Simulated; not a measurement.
**CaAgAu in the AlB2 type: lattice stability ahead of a resistivity run**

The plan: relax CaAgAu in the AlB2 type, check its phonons, and, if the lattice is stable, compute its Eliashberg function and ρ(T).

Program: an electronic-structure code. Level of theory: DFT PBE, scalar-relativistic, plane waves, PAW; PAW set soft_1. Results are calculated unless marked as measured.

The structure was built from a prototype and need not be the compound's stable phase.

### 1. The starting structure

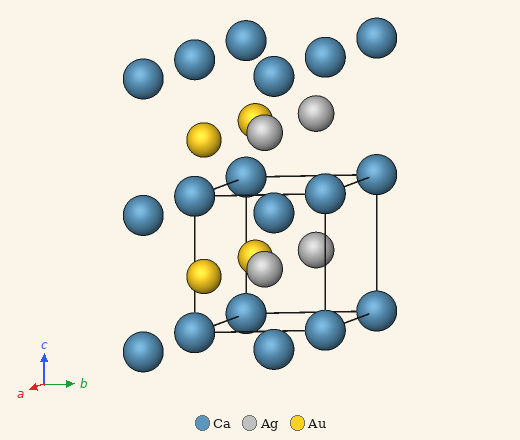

Start, viewed slightly off an axis; calcium blue, silver light grey, gold yellow. 2×1×2 cells are drawn. Some periodic images of atoms are drawn too.

### 2. Relaxing cell and atoms

Lattice constant and positions set the bands and the force constants, so the cell is relaxed first.

Input file input.yaml:

```yaml
crystal:
  lattice:
    - [4.40112, 0.0, 0.0]
    - [-2.20056, 3.81148, 0.0]
    - [0.0, 0.0, 4.62117]
  atoms:
    - { symbol: Ca, position: [0.0, 0.0, 0.0] }
    - { symbol: Ag, position: [0.33333333, 0.66666667, 0.5] }
    - { symbol: Au, position: [0.66666667, 0.33333333, 0.5] }
kpoints:
  mp_grid: { grid: [9, 9, 6] }
hamiltonian:
  xc: pbe
  pseudopotentials: { kind: paw, paw: { folder: soft_1 } }
scf:
  occupations: { method: gaussian, width: 0.1 }
output:
  forces: true
  stress: true
  eigenvalues: true
relax:
  adjacent_minimum: "off"
  f_tol: 0.005
  max_steps: 80
  cell: { stress_tol: 0.05 }
```

Run with:

```console
$ dft run input.yaml --threads 4 --pin off --max-ram 12288MiB --backend cpu --events-out ev --progress --plain --runs-dir out
```

Numbers of over 12 decimals in the logs are rounded to 6 here.

The log of the run:

```text
Engine: dft, x86_64-unknown-linux-gnu
Pseudopotentials: kind: paw
Pseudopotential: Ca, paw, valence charge 10, recommended cutoff 420 eV (normal), soft_1/Ca.paw
Pseudopotential: Ag, paw, valence charge 19, recommended cutoff 420 eV (normal), soft_1/Ag.paw
Pseudopotential: Au, paw, valence charge 19, recommended cutoff 420 eV (normal), soft_1/Au.paw
Functional definition: PBE
  parameter kappa = 0.804
  parameter beta = 0.066725
  exchange = pbe_x(kappa = kappa, mu = beta*pi^2/3)
  correlation = pbe_c(beta = beta)
Crystal: 3 atoms, lattice volume = 77.519 Å³
Basis set: ecut = 420 eV, 1545 PW (Γ), exchange–correlation on 60×60×64 points (8 copies of the dense FFT grid, shifted against one another)
Bands: 29, of which v1, the nominal top of the filled ones, is band 24 counted from 1 (23 counted from 0)
Symmetry: 12 space group operations
Space group: P-6m2 (ITA 187), of the structure as read, at distance tolerance 4.3e-5 Å
k-points: 48 of 486 (time reversal used)
Non-local potential: Ca, projectors of the file, l = 0: 3, l = 1: 2, l = 2: 2
Non-local potential: Ag, projectors of the file, l = 0: 3, l = 1: 2, l = 2: 2, l = 3: 1
Non-local potential: Au, projectors of the file, l = 0: 3, l = 1: 2, l = 2: 2, l = 3: 1
PAW form: soft (Blöchl's): semilocal exchange-correlation on the pseudo side does not see the compensation charge
PAW one-centre angular grid: Ca, 110 points (default); XC on 64 Gauss nodes
PAW one-centre angular grid: Ag, 590 points (default); XC on 64 Gauss nodes
PAW one-centre angular grid: Au, 590 points (default); XC on 64 Gauss nodes
Initial density: superposition of atomic densities (chi_scale 0.1, normalization cell, long waves kept (reshape's long-wave potential 0.00 eV rms))
Initial wavefunctions: pseudopotential atomic-orbital guess
Functional: x = pbe(κ = 0.804, μ = 0.219515), c = pbe(β = 0.066725)
SCF iter   1: F=—  HF=-22570.128997 eV  |F-HF|=—  |Δ(HF+E_count)|=         —  Δρ=2.94e-1  dr2=1.58e2  ethr=3.10e-3  ⟨swp⟩=7.9  Hψ=6909  notcnv=0
preconditioner: auto → Kerker (q_TF=auto, 2.519 Å⁻¹)  [metal: Δε(μ)=0.027 eV  Ē_g=3.649 eV  σ=0.100 eV  W_gap=0.15  n_scr=20 (ndim 8)  ℏωp=20.7 eV  f_vac=0.000  D(μ)=5.32/eV (n_scr^D=58)]
SCF iter   2: F=—  HF=-22562.385988 eV  |F-HF|=—  |Δ(HF+E_count)|=    7.74e0  Δρ=9.99e-2  dr2=1.39e1  ethr=3.10e-3  ⟨swp⟩=4.2  Hψ=3171  notcnv=0  defer=1
SCF iter   3: F=—  HF=-22560.451475 eV  |F-HF|=—  |Δ(HF+E_count)|=    1.93e0  Δρ=4.91e-2  dr2=3.91e0  ethr=3.10e-3  ⟨swp⟩=2.6  Hψ=2665  notcnv=0  defer=29
SCF iter   4: F=—  HF=-22559.735532 eV  |F-HF|=—  |Δ(HF+E_count)|=   7.16e-1  Δρ=1.68e-2  dr2=6.13e-1  ethr=3.10e-3  ⟨swp⟩=2.1  Hψ=2323  notcnv=0  defer=34
SCF iter   5: F=—  HF=-22559.615252 eV  |F-HF|=—  |Δ(HF+E_count)|=   1.20e-1  Δρ=7.41e-3  dr2=1.21e-1  ethr=1.28e-3  ⟨swp⟩=2.0  Hψ=1907  notcnv=0  defer=34
SCF iter   6: F=—  HF=-22559.593610 eV  |F-HF|=—  |Δ(HF+E_count)|=   2.16e-2  Δρ=3.83e-3  dr2=3.64e-2  ethr=2.52e-4  ⟨swp⟩=1.5  Hψ=1799  notcnv=0  defer=35
SCF iter   7: F=—  HF=-22559.586696 eV  |F-HF|=—  |Δ(HF+E_count)|=   6.91e-3  Δρ=2.46e-3  dr2=1.35e-2  ethr=7.57e-5  ⟨swp⟩=2.0  Hψ=1593  notcnv=0  defer=35
SCF iter   8: F=—  HF=-22559.583564 eV  |F-HF|=—  |Δ(HF+E_count)|=   3.13e-3  Δρ=1.15e-3  dr2=2.98e-3  ethr=2.81e-5  ⟨swp⟩=1.9  Hψ=1490  notcnv=0  defer=35
SCF iter   9: F=—  HF=-22559.582761 eV  |F-HF|=—  |Δ(HF+E_count)|=   8.03e-4  Δρ=4.50e-4  dr2=4.33e-4  ethr=6.21e-6  ⟨swp⟩=2.2  Hψ=1853  notcnv=0  defer=35
SCF iter  10: F=—  HF=-22559.582617 eV  |F-HF|=—  |Δ(HF+E_count)|=   1.44e-4  Δρ=6.71e-5  dr2=5.26e-6  ethr=9.03e-7  ⟨swp⟩=2.0  Hψ=2129  notcnv=0  defer=35
SCF iter  11: F=—  HF=-22559.582620 eV  |F-HF|=—  |Δ(HF+E_count)|=   2.91e-6  Δρ=1.60e-5  dr2=3.39e-7  ethr=1.09e-8  ⟨swp⟩=2.0  Hψ=1949  notcnv=0  defer=35
SCF iter  12: F=-22559.582620 eV  HF=-22559.582620 eV  |F-HF|=4.88e-9  |Δ(HF+E_count)|=   9.72e-8  Δρ=4.90e-6  dr2=3.57e-8  ethr=2.08e-10  ⟨swp⟩=8.8  Hψ=6600  notcnv=0
SCF 1 converged in 12 iterations: F = -22559.582620 eV  dr2 = 3.57e-8
  greatest PAW one-centre occupation: 1.001 electrons in one spin orbital (limit 2), on the Ag atom at site 1 (counted from 0), in its partial waves of l = 0
relax step   1: F+E_penalty+E_count = -22559.58261998 eV  Δ(F+E_penalty+E_count) = +0.000e0 eV  max|allowed force component| = 8.635e-17 eV/Å  Δτ_max = 0.0000 Å  P = +3.383 GPa  Ω = 77.519 Å³  (12 SCF iters, dr2 threshold 1.00e-7 eV, accepted)
Crystal: 3 atoms, lattice volume = 79.270 Å³
Basis set: ecut = 420 eV, 1557 PW (Γ), exchange–correlation on 60×60×64 points (8 copies of the dense FFT grid, shifted against one another)
Initial density: handed on by an earlier stage of this run
Initial wavefunctions: those handed on with the density
iter 1 solved again at ethr=4.46e-5 eV; its pass at ethr=3.10e-3 eV (dr2=2.14e-2 eV) is discarded
SCF iter   1: F=—  HF=-22559.927167 eV  |F-HF|=—  |Δ(HF+E_count)|=         —  Δρ=4.57e-3  dr2=2.15e-2  ethr=4.46e-5  ⟨swp⟩=1.0  Hψ=7658  notcnv=0
preconditioner: auto → Kerker (q_TF=auto, 2.509 Å⁻¹)  [metal: Δε(μ)=0.070 eV  Ē_g=10.246 eV  σ=0.100 eV  W_gap=0.37  n_scr=20 (ndim 8)  ℏωp=22.8 eV  f_vac=0.000  D(μ)=0.94/eV (n_scr^D=2)]
SCF iter   2: F=—  HF=-22559.923452 eV  |F-HF|=—  |Δ(HF+E_count)|=   3.72e-3  Δρ=2.38e-3  dr2=5.30e-3  ethr=4.46e-5  ⟨swp⟩=2.3  Hψ=1889  notcnv=0
SCF iter   3: F=—  HF=-22559.922473 eV  |F-HF|=—  |Δ(HF+E_count)|=   9.80e-4  Δρ=7.45e-4  dr2=7.36e-4  ethr=1.10e-5  ⟨swp⟩=2.4  Hψ=1813  notcnv=0
SCF iter   4: F=—  HF=-22559.922385 eV  |F-HF|=—  |Δ(HF+E_count)|=   8.81e-5  Δρ=2.96e-4  dr2=8.15e-5  ethr=1.53e-6  ⟨swp⟩=2.0  Hψ=1934  notcnv=0
SCF iter   5: F=—  HF=-22559.922392 eV  |F-HF|=—  |Δ(HF+E_count)|=   7.54e-6  Δρ=1.21e-4  dr2=2.05e-5  ethr=1.70e-7  ⟨swp⟩=2.0  Hψ=2303  notcnv=0
SCF iter   6: F=—  HF=-22559.922390 eV  |F-HF|=—  |Δ(HF+E_count)|=   1.77e-6  Δρ=3.94e-5  dr2=2.51e-6  ethr=4.28e-8  ⟨swp⟩=2.0  Hψ=1810  notcnv=0
SCF iter   7: F=-22559.922390 eV  HF=-22559.922390 eV  |F-HF|=1.84e-7  |Δ(HF+E_count)|=   4.82e-7  Δρ=1.39e-5  dr2=2.98e-7  ethr=6.25e-10  ⟨swp⟩=3.5  Hψ=5960  notcnv=0
SCF 2 converged in 7 iterations: F = -22559.922390 eV  dr2 = 2.98e-7
relax step   2: F+E_penalty+E_count = -22559.92238965 eV  Δ(F+E_penalty+E_count) = -3.398e-1 eV  max|allowed force component| = 1.110e-16 eV/Å  Δτ_max = 0.0000 Å  P = -0.591 GPa  Ω = 79.270 Å³  energy of the carried Pulay correction = -7.013e-4 eV  (7 SCF iters, dr2 threshold 3.00e-7 eV, accepted)
Crystal: 3 atoms, lattice volume = 77.011 Å³
Basis set: ecut = 420 eV, 1507 PW (Γ), exchange–correlation on 60×60×64 points (8 copies of the dense FFT grid, shifted against one another)
[...]
SCF iter   4: F=—  HF=-22560.076569 eV  |F-HF|=—  |Δ(HF+E_count)|=   1.34e-4  Δρ=1.47e-4  dr2=2.48e-5  ethr=1.44e-6  ⟨swp⟩=2.2  Hψ=2042  notcnv=0
SCF iter   5: F=—  HF=-22560.076582 eV  |F-HF|=—  |Δ(HF+E_count)|=   1.24e-5  Δρ=9.54e-5  dr2=7.40e-6  ethr=5.16e-8  ⟨swp⟩=2.0  Hψ=2036  notcnv=0
SCF iter   6: F=—  HF=-22560.076580 eV  |F-HF|=—  |Δ(HF+E_count)|=   1.16e-6  Δρ=3.10e-5  dr2=9.53e-7  ethr=1.54e-8  ⟨swp⟩=2.0  Hψ=2299  notcnv=0
SCF iter   7: F=-22560.076580 eV  HF=-22560.076580 eV  |F-HF|=1.97e-8  |Δ(HF+E_count)|=   1.32e-7  Δρ=6.43e-6  dr2=5.47e-8  ethr=6.25e-10  ⟨swp⟩=5.2  Hψ=5264  notcnv=0
SCF 3 converged in 7 iterations: F = -22560.076580 eV  dr2 = 5.47e-8
relax step   3: F+E_penalty+E_count = -22560.07658025 eV  Δ(F+E_penalty+E_count) = -1.542e-1 eV  max|allowed force component| = 5.860e-17 eV/Å  Δτ_max = 0.0000 Å  P = -0.749 GPa  Ω = 77.011 Å³  energy of the carried Pulay correction = -2.949e-4 eV  (7 SCF iters, dr2 threshold 3.00e-7 eV, accepted)
[...]
relax step   4: F+E_penalty+E_count = -22560.17322371 eV  Δ(F+E_penalty+E_count) = -9.664e-2 eV  max|allowed force component| = 1.388e-16 eV/Å  Δτ_max = 0.0000 Å  P = -0.302 GPa  Ω = 74.147 Å³  energy of the carried Pulay correction = +3.091e-4 eV  (7 SCF iters, dr2 threshold 3.00e-7 eV, accepted)
[...]
relax step   5: F+E_penalty+E_count = -22560.22047500 eV  Δ(F+E_penalty+E_count) = -4.725e-2 eV  max|allowed force component| = 1.943e-16 eV/Å  Δτ_max = 0.0000 Å  P = +0.371 GPa  Ω = 71.239 Å³  energy of the carried Pulay correction = +9.594e-4 eV  (7 SCF iters, dr2 threshold 3.00e-7 eV, accepted)
[...]
relax step   6: F+E_penalty+E_count = -22560.23716338 eV  Δ(F+E_penalty+E_count) = -1.669e-2 eV  max|allowed force component| = 7.710e-17 eV/Å  Δτ_max = 0.0000 Å  P = +0.597 GPa  Ω = 69.102 Å³  energy of the carried Pulay correction = +1.427e-3 eV  (7 SCF iters, dr2 threshold 3.00e-7 eV, accepted)
[...]
relax step   7: F+E_penalty+E_count = -22560.23800323 eV  Δ(F+E_penalty+E_count) = -8.399e-4 eV  max|allowed force component| = 1.573e-16 eV/Å  Δτ_max = 0.0000 Å  P = +0.175 GPa  Ω = 69.908 Å³  energy of the carried Pulay correction = +1.216e-3 eV  (6 SCF iters, dr2 threshold 3.00e-7 eV, accepted)
[...]
relax step   8: F+E_penalty+E_count = -22560.23842189 eV  Δ(F+E_penalty+E_count) = -4.187e-4 eV  max|allowed force component| = 6.168e-17 eV/Å  Δτ_max = 0.0000 Å  P = -0.007 GPa  Ω = 69.935 Å³  energy of the carried Pulay correction = +1.192e-3 eV  (5 SCF iters, dr2 threshold 2.57e-7 eV, accepted)
Basis set: ecut = 420 eV, 1325 PW (Γ), exchange–correlation on 64×64×48 points (8 copies of the dense FFT grid, shifted against one another)
Initial wavefunctions: pseudopotential atomic-orbital guess (no wavefunctions were taken with the density)
iter 1 solved again at ethr=1.07e-6 eV; its pass at ethr=3.10e-3 eV (dr2=5.14e-4 eV) is discarded
SCF iter   1: F=—  HF=-22560.232484 eV  |F-HF|=—  |Δ(HF+E_count)|=         —  Δρ=1.36e-3  dr2=4.01e-5  ethr=1.07e-6  ⟨swp⟩=2.9  Hψ=9670  notcnv=0
preconditioner: auto → Kerker (q_TF=auto, 2.562 Å⁻¹)  [metal: Δε(μ)=0.078 eV  Ē_g=10.403 eV  σ=0.100 eV  W_gap=0.38  n_scr=20 (ndim 8)  ℏωp=24.3 eV  f_vac=0.000  D(μ)=1.23/eV (n_scr^D=8)]
SCF iter   2: F=—  HF=-22560.237248 eV  |F-HF|=—  |Δ(HF+E_count)|=   4.76e-3  Δρ=6.93e-4  dr2=9.16e-6  ethr=8.36e-8  ⟨swp⟩=2.0  Hψ=2018  notcnv=0
SCF iter   3: F=—  HF=-22560.238762 eV  |F-HF|=—  |Δ(HF+E_count)|=   1.51e-3  Δρ=9.65e-5  dr2=5.06e-7  ethr=1.91e-8  ⟨swp⟩=2.0  Hψ=1997  notcnv=0
SCF iter   4: F=—  HF=-22560.238791 eV  |F-HF|=—  |Δ(HF+E_count)|=   2.89e-5  Δρ=1.23e-5  dr2=7.08e-8  ethr=1.05e-9  ⟨swp⟩=2.0  Hψ=2325  notcnv=0
SCF iter   5: F=—  HF=-22560.238791 eV  |F-HF|=—  |Δ(HF+E_count)|=   2.82e-7  Δρ=4.44e-6  dr2=2.63e-8  ethr=1.48e-10  ⟨swp⟩=2.5  Hψ=2146  notcnv=0
SCF iter   6: F=—  HF=-22560.238791 eV  |F-HF|=—  |Δ(HF+E_count)|=   7.89e-9  Δρ=2.30e-6  dr2=9.64e-9  ethr=5.47e-11  ⟨swp⟩=1.1  Hψ=1395  notcnv=0
SCF iter   7: F=—  HF=-22560.238791 eV  |F-HF|=—  |Δ(HF+E_count)|=  2.84e-10  Δρ=7.59e-7  dr2=9.11e-10  ethr=2.01e-11  ⟨swp⟩=2.0  Hψ=1604  notcnv=0
SCF iter   8: F=—  HF=-22560.238791 eV  |F-HF|=—  |Δ(HF+E_count)|=  6.55e-11  Δρ=1.54e-7  dr2=4.60e-11  ethr=1.90e-12  ⟨swp⟩=2.2  Hψ=1970  notcnv=0
SCF iter   9: F=-22560.238791 eV  HF=-22560.238791 eV  |F-HF|=7.28e-12  |Δ(HF+E_count)|=  7.28e-12  Δρ=4.70e-8  dr2=1.90e-12  ethr=1.00e-12  ⟨swp⟩=5.2  Hψ=5685  notcnv=0
SCF 9 converged in 9 iterations: F = -22560.238791 eV  dr2 = 1.90e-12
relax step   9: F+E_penalty+E_count = -22560.23879097 eV  Δ(F+E_penalty+E_count) = -3.691e-4 eV  max|allowed force component| = 8.943e-17 eV/Å  Δτ_max = 0.0000 Å  P = -0.020 GPa  Ω = 69.935 Å³  stress off target by 3.22e-2 GPa  SCF on the basis re-selected at this cell (its energy is not comparable with the rows above)  (9 SCF iters)
basis re-selected at this cell: Δ(F+E_penalty+E_count) = -3.691e-4 eV, ΔP = -0.013 GPa vs the last step (what re-selecting the basis moved, of the pressure what is left beyond the Pulay correction that the steps carried, after the strain that the cell walked since its last selection, with what the two solves' SCF thresholds leave and, on support functions, any second-order correction that the steps lacked; it is no measure of the basis error at this ecutwfc). The dense FFT grid was sized anew with the basis: this SCF ran on 32×32×24 points, the steps before it on 30×30×32, so part of this shift can come from that change (see relax.cell in the input reference). [rest of the remark cut]
SCF converged after 9 iterations
Free energy (F): -22560.238791 eV
Harris-Foulkes:  -22560.238791 eV  (|F-HF|=7.28e-12)
Internal energy: -22560.232579 eV  (E = F + TS)
E sigma→0 (E₀):  -22560.235685 eV
Entropy (-TS):   -0.006212 eV (-2.071 meV/atom)
Fermi energy:    12.197081 eV
--- Per-component energies (eV) ---
  E_band       = -800.266124
  E_kinetic    = 1299.996972
  E_local      = -5926.472839  (includes V_loc(G=0)·N_el)
  E_nonlocal   = 217.908537
  E_hartree    = 2599.970985
  E_xc         = -502.622718
  E_vxc        = -621.888005  (∫ρ·V_xc dr)
  E_paw        = -14552.296174  (= ΣΔE_a)
  E_vpaw       = -969.754646  (= ΣTr[D̂ρ^β])
  E_aug_tail   = 0.001939  (compensation charges beyond the density's cutoff)
  E_ewald      = -5696.719282
  E_smearing   = -0.006212  (= −TS)
  E_closure    = 0.000000  (closes the sum)
  Σ components = -22560.238791   (vs F -22560.238791, Δ=0.00e0)
--- Forces (eV/Å), atoms counted from 1 ---
  atom   1  Ca     0.00000000     0.00000000     0.00000000
  atom   2  Ag     0.00000000    -0.00000000     0.00000000
  atom   3  Au    -0.00000000     0.00000000     0.00000000
  max |Σ_I F_I| component: 6.48e-17 eV/Å
--- Stress (GPa, compression-positive) ---
       -0.013693       0.000000       0.000000
        0.000000      -0.013693       0.000000
        0.000000       0.000000      -0.032185
  P = ⅓ Tr σ = -0.0199 GPa (-0.199 kbar)
--- Band table (eV; the first three rows and the last of 48) ---
  k-point 0: bands = [... 20 lower, 8.1296, 8.7115, 8.7115, 13.3231, 13.3231, 13.9657, 16.0800, 16.4490, ... 1 higher]
  k-point 1: bands = [... 20 lower, 8.3628, 8.6387, 8.6387, 13.7921, 13.7921, 14.0764, 15.9277, 15.9277, ... 1 higher]
  k-point 2: bands = [... 20 lower, 8.5118, 8.5118, 8.8884, 12.3636, 14.9161, 14.9161, 15.3639, 15.3639, ... 1 higher]
  k-point 47: bands = [... 20 lower, 8.8126, 9.4887, 10.2839, 10.9673, 12.7317, 12.9135, 13.1586, 16.3189, ... 1 higher]
--- Relaxed structure (8 steps of the walk, 8 accepted, 1 SCFs on fresh bases) ---
  F+E_penalty+E_count = -22560.23879097 eV   max|allowed force component| = 8.943e-17 eV/Å   (the final SCF, on the basis selected at the relaxed cell)
  cell:  # Å, volume = 69.9347 Å³
    - [4.767922, 0, 0.0]
    - [-2.383961, 4.129142, 0.0]
    - [0.0, 0.0, 3.552252]
  atoms:
    - { symbol: Ca, position: [0, 0, 0.0] }
    - { symbol: Ag, position: [0.333333, 0.666667, 0.5] }
    - { symbol: Au, position: [0.666667, 0.333333, 0.5] }
```

The job ended after 22 s (4 threads of AMD EPYC 7B13 (Zen 3), shared host; peak memory 0.57 GiB; 80 s of CPU time).

The steps of the relaxation:

| step | energy less that of the first step (eV) | largest force component (eV/Å) | pressure (GPa) | volume (Å³) |
| --- | --- | --- | --- | --- |
| 1 | 0.0000 | 0.0000 | 3.38 | 77.52 |
| 2 | -0.3398 | 0.0000 | -0.59 | 79.27 |
| 3 | -0.4940 | 0.0000 | -0.75 | 77.01 |
| 4 | -0.5906 | 0.0000 | -0.30 | 74.15 |
| 5 | -0.6379 | 0.0000 | 0.37 | 71.24 |
| 6 | -0.6545 | 0.0000 | 0.60 | 69.10 |
| 7 | -0.6554 | 0.0000 | 0.17 | 69.91 |
| 8 | -0.6558 | 0.0000 | -0.01 | 69.93 |
| 9* | -0.6562 | 0.0000 | -0.02 | 69.93 |

Relaxation steps marked * repeat the geometry before them on a plane-wave basis chosen anew for their cell, so energy and pressure can jump there.

Forces are held to the 12 operations that the run works with; a distortion that breaks them can't arise in this run.

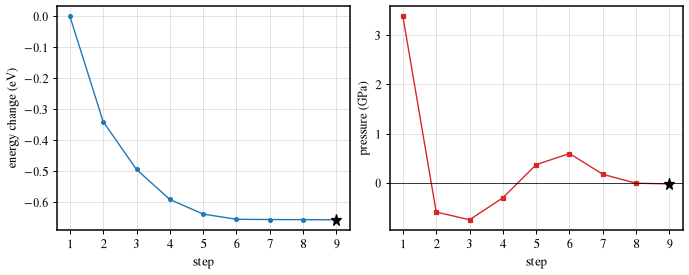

Energy and pressure along the relaxation. Stars mark steps on a basis chosen anew.

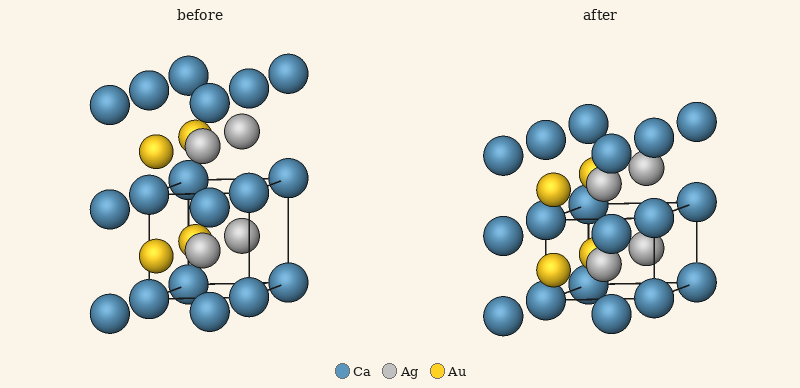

Before and after, at one scale.

| cell as run | before | after | change |
| --- | --- | --- | --- |
| a (Å) | 4.401 | 4.768 | +8.3 % |
| b (Å) | 4.401 | 4.768 | +8.3 % |
| c (Å) | 4.621 | 3.552 | -23.1 % |
| volume (Å³/atom) | 25.84 | 23.31 | -9.8 % |

The relaxed structure:

```
Ca Ag Au
1.0
     4.76792    0.00000    0.00000
    -2.38396    4.12914    0.00000
     0.00000    0.00000    3.55225
Ca Ag Au
1 1 1
Direct
  0.00000 0.00000 0.00000
  0.33333 0.66667 0.50000
  0.66667 0.33333 0.50000
```

This step gave:

| Quantity | Value |
| --- | --- |
| pressure | -0.01986 GPa |
| volume per atom | 23.31 Å³/atom |
| metallic on mesh | yes |
| gap on the k-mesh | 0 eV |

The largest force is now zero by symmetry and the largest stress component 0.032 GPa.

### 3. Relaxing cell and atoms

The cell moved far, so the relaxation is started again from the new cell to confirm it.

input.yaml, the sections that differ from step 2:

```yaml
crystal:
  lattice:
    - [4.7679222564, 0.0, 0.0]
    - [-2.3839611282, 4.1291417973, 0.0]
    - [0.0, 0.0, 3.5522518988]
  atoms:
    - { symbol: Ca, position: [0.0, 0.0, 0.0] }
    - { symbol: Ag, position: [0.3333333333, 0.6666666667, 0.5] }
    - { symbol: Au, position: [0.6666666667, 0.3333333333, 0.5] }
kpoints:
  mp_grid: { grid: [9, 9, 8] }
# hamiltonian, scf, output, relax: as in step 2
```

The log of the run:

```text
[the first part of the log is left out]
  E_vxc        = -621.776681  (∫ρ·V_xc dr)
  E_paw        = -14552.270971  (= ΣΔE_a)
  E_vpaw       = -969.709177  (= ΣTr[D̂ρ^β])
  E_aug_tail   = 0.001938  (compensation charges beyond the density's cutoff)
  E_ewald      = -5652.630682
  E_smearing   = -0.004763  (= −TS)
  E_closure    = 0.000000  (closes the sum)
  Σ components = -22560.244695   (vs F -22560.244695, Δ=0.00e0)
[...]
--- Stress (GPa, compression-positive) ---
        0.021502       0.000000       0.000000
        0.000000       0.021502      -0.000000
        0.000000      -0.000000      -0.001936
  P = ⅓ Tr σ = 0.0137 GPa (0.137 kbar)
--- Band table (eV; the first three rows and the last of 60) ---
[...]
--- Relaxed structure (4 steps of the walk, 4 accepted, 1 SCFs on fresh bases) ---
[...]
cell:  # Å, volume = 70.8850 Å³
    - [4.733065, -1.934980393789483e-18, -1.875824713827946e-18]
    - [-2.366532, 4.098954, 9.379123569139707e-19]
    - [-1.3975483540186403e-18, 0, 3.653750]
  atoms:
    - { symbol: Ca, position: [0, 0, 0] }
    - { symbol: Ag, position: [0.333333, 0.666667, 0.500000] }
    - { symbol: Au, position: [0.666667, 0.333333, 0.500000] }
```

Run time: 13 s. Hardware: 4 threads; peak memory 0.57 GiB.

The steps of the relaxation:

| step | energy less that of the first step (eV) | largest force component (eV/Å) | pressure (GPa) | volume (Å³) |
| --- | --- | --- | --- | --- |
| 1 | 0.0000 | 0.0000 | 0.00 | 69.93 |
| 2 | -0.0071 | 0.0000 | 0.18 | 70.35 |
| 3 | -0.0081 | 0.0000 | -0.10 | 71.08 |
| 4 | -0.0082 | 0.0000 | 0.01 | 70.88 |
| 5 | -0.0083 | 0.0000 | 0.01 | 70.88 |

The log counts 1 steps on a newly chosen plane-wave basis, not all of them marked here; energy and pressure can jump at such steps.

| conventional cell, symmetrised | before | after | change |
| --- | --- | --- | --- |
| a (Å) | 4.768 | 4.733 | -0.7 % |
| b (Å) | 4.768 | 4.733 | -0.7 % |
| c (Å) | 3.552 | 3.654 | +2.9 % |
| volume (Å³/atom) | 23.31 | 23.63 | +1.4 % |

The relaxed structure:

```
Ca Ag Au
1.0
     4.73306    0.00000    0.00000
    -2.36653    4.09895    0.00000
     0.00000    0.00000    3.65375
Ca Ag Au
1 1 1
Direct
  0.00000 0.00000 0.00000
  0.33333 0.66667 0.50000
  0.66667 0.33333 0.50000
```

This step gave:

```
pressure        : 0.01369 GPa
volume per atom : 23.63 Å³/atom
```

The largest force is now zero by symmetry and the largest stress component 0.022 GPa.

(Part 1 of 3 ends here.)

[Logs are printed without paths, hosts, clocks, repeated set-up lines and the standing remarks that a program may print on its own settings, such as how far it seeks lower states.]

[Hosts, paths, dates, database ids (printed as entryN), source tags and the programs' standing remarks are cut or masked in the printed files.]
